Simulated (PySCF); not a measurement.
# Run report: CH3O3W (charge −1), single-point calculation

System: CH3O3W (W(O)3(CH3)-), charge −1.
Method: RKS r2SCAN, W def2-SVP with ECP60, O def2-SVP, C def2-SVP, H def2-SVP; non-relativistic Hamiltonian with a scalar-relativistic core potential; density fitting (PySCF 2.14.0).

It belongs to a series of runs on one base structure; here: finer grid at the relaxed geometry.

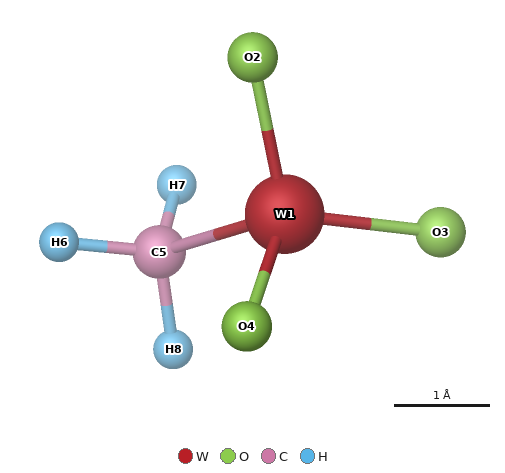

Fig. 1: The structure (ball-and-stick view, seen at a tilt; atoms are numbered from 1 in the order of the input). Sticks mark near contacts. Bond lengths as drawn: C–H 1.10 Å, C–W 2.16 Å and O–W 1.76 Å.

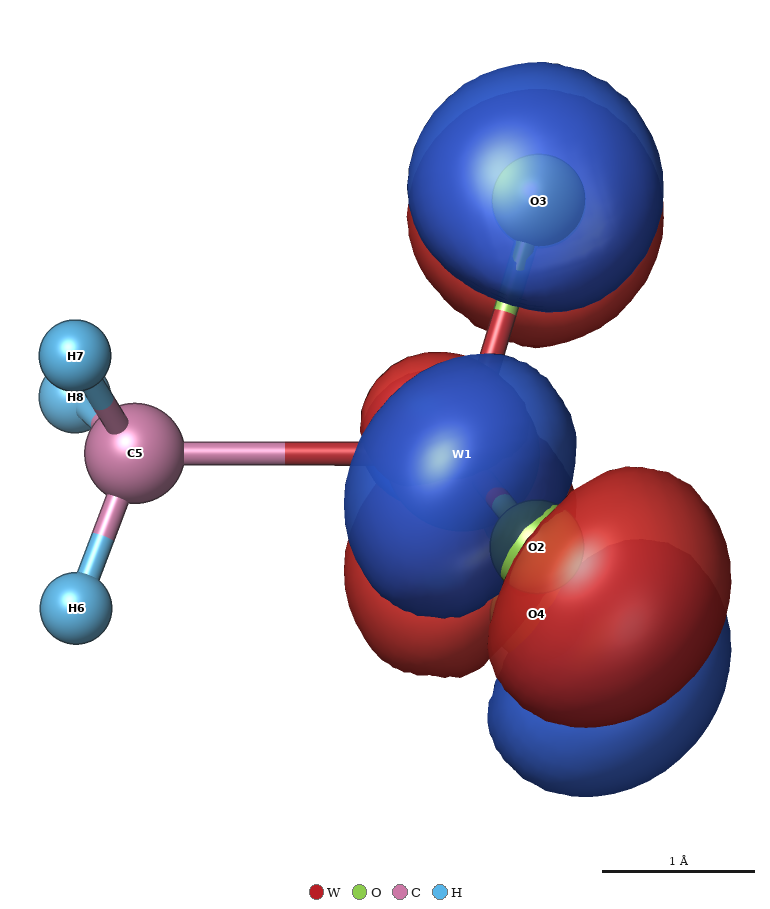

Fig. 2: The HOMO−1 at ±0.1 Å⁻³ᐟ² (blue and red are the two phases), seen from the side. Its energy is −1.76 eV.

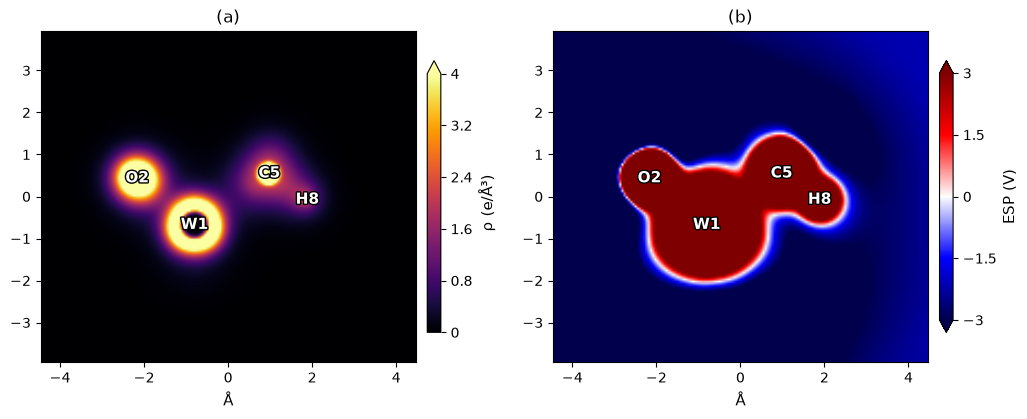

Fig. 3: (a) total electron density; (b) molecular electrostatic potential on the plane of atoms W1, C5 and H8. C–W (2.16 Å): ρ is about 0.81 e/Å³ halfway. C–H (1.10 Å): ρ at the midpoint is about 1.8 e/Å³.

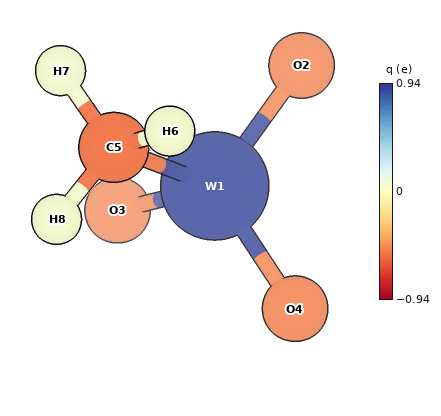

Fig. 4: Mulliken charges, as the colour of each atom (ball-and-stick view, seen at a tilt; atoms are numbered from 1 in the order of the input; Mulliken charges depend strongly on the basis). By element: W +0.90, O −0.51, C −0.54 and H +0.05 e.

The input that produced these results follows, with the program's output.

Input file:
```python
mol = gto.M(atom='''
W      0.00000     0.05866    -0.28316
O      1.46218     0.30235    -1.23155
O      0.00000     1.00414     1.20166
O     -1.46218     0.30235    -1.23155
C      0.00000    -2.01756     0.30755
H      0.00000    -2.67224    -0.58187
H      0.89413    -2.25698     0.90941
H     -0.89413    -2.25698     0.90941''',
    basis={'W': 'def2-SVP', 'O': 'def2-SVP', 'C': 'def2-SVP', 'H': 'def2-SVP'},
    ecp={'W': 'def2-SVP'},
    charge=-1, spin=0)
mf = dft.RKS(mol, xc='R2SCAN')
mf.grids.atom_grid = (75, 302)  # f atoms: at least (60, 302), unpruned
mf = mf.density_fit()  # W def2-universal-JKFIT, O def2-universal-JKFIT, C def2-universal-JKFIT, H def2-universal-JKFIT
mf.conv_tol = 1e-09; mf.max_cycle = 55
mf.kernel(dm0)
```

The script is an equivalent of the set-up of the self-consistent field. The run itself was carried out by a driver, which started from the orbitals of the step before it where there was one and computed the further properties.

Command:
```bash
OMP_NUM_THREADS=2 python <driver script>
```

The program's output:
```
init E= -332.614636396129
  HOMO = -0.0588539626345932  LUMO = 0.135322197228592  gap/eV = 5.28380
cycle= 1 E= -332.614636618722  delta_E= -2.23e-07  |g|= 0.00082  |ddm|= 0.00395
  HOMO = -0.0587065314036991  LUMO = 0.135322008001369  gap/eV = 5.27979
cycle= 2 E= -332.614635466542  delta_E= 1.15e-06  |g|= 0.00251  |ddm|= 0.00239
  HOMO = -0.0588007815980702  LUMO = 0.135361593026733  gap/eV = 5.28343
cycle= 3 E= -332.614636723977  delta_E= -1.26e-06  |g|= 0.000394  |ddm|= 0.00192
  HOMO = -0.0588091082159768  LUMO = 0.135339654983479  gap/eV = 5.28306
cycle= 4 E= -332.614636760831  delta_E= -3.69e-08  |g|= 4.05e-05  |ddm|= 0.000363
  HOMO = -0.0588087622159386  LUMO = 0.135338633844381  gap/eV = 5.28302
cycle= 5 E= -332.614636761204  delta_E= -3.72e-10  |g|= 1.34e-05  |ddm|= 4.32e-05
  HOMO = -0.0588077796216345  LUMO = 0.135340075266709  gap/eV = 5.28303
Extra cycle  E= -332.614636760758  delta_E= 4.46e-10  |g|= 4.78e-05  |ddm|= 4.45e-05
converged SCF energy = -332.614636760758
```

Results in brief:

```tsv
quantity	value
outcome	converged
total energy	−332.614637 hartree
HOMO	−1.60 eV
LUMO	3.68 eV
largest force (length of the vector)	0.024 eV/Å
hardware	2 threads of AMD EPYC (Zen 5), 32 GiB of memory available, shared host
wall time	22 s (CPU time 43 s)
peak memory	1.1 GiB
```
